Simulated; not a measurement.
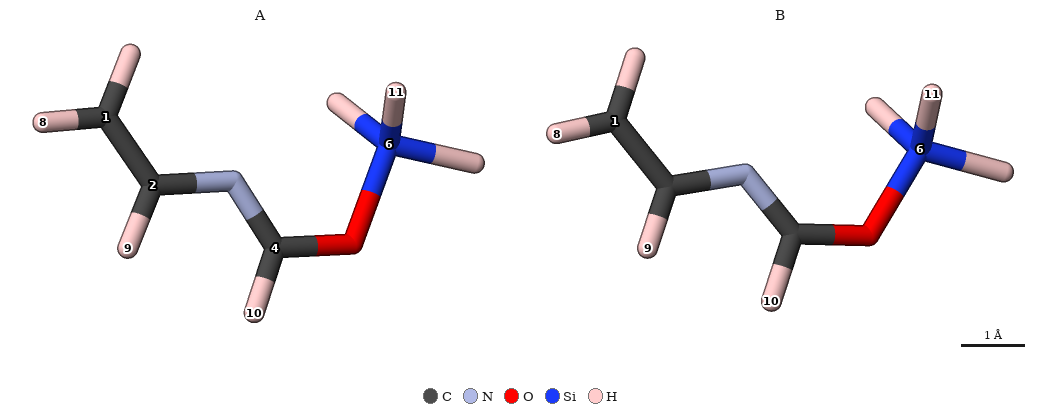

Two geometries of C₃H₇NOSi (coarse preliminary run), drawn at one scale. One is the start of a relaxation, the other its converged end. Style: stick. Shown at a tilt.

Level of theory: RKS PBE-D4/def2-SVP. Set-up: force threshold 0.03 eV/Å; at most 200 steps.

Q: Which of the two is the end point?

A: Structure A is the relaxed one. The start comes from a force field. The energy falls by 0.532 eV in 7 accepted moves (8 points after the start). The largest force component goes from 3.8 to 0.0041 eV/Å. The line search rejected the trial step at point 7 of the run, counted from 0. An H atom moves most after the best rigid fit: 0.33 Å. By element the largest moves are H 0.33 Å, C 0.23 Å, Si 0.21 Å, N 0.17 Å, O 0.15 Å. Some distances before and after: N–Si 3.063 → 2.782 Å, C–H 1.029 → 1.099 Å, O–Si 1.674 → 1.743 Å, C–H 1.052 → 1.112 Å. Bond angles that change, for instance: N–C–O 130.2° → 120.7°, O–Si–H 109.7° → 101.1°, C–O–Si 122.8° → 115.5°.

Run time: the run behind this (13 atoms in its input) took 15 s of wall time on 4 threads of Arm Neoverse V1. The command was `dft run in.yaml --threads 4 --pin off --events-out ev --progress --plain --max-ram 10444MiB`. The host was shared, and the program was a development build.
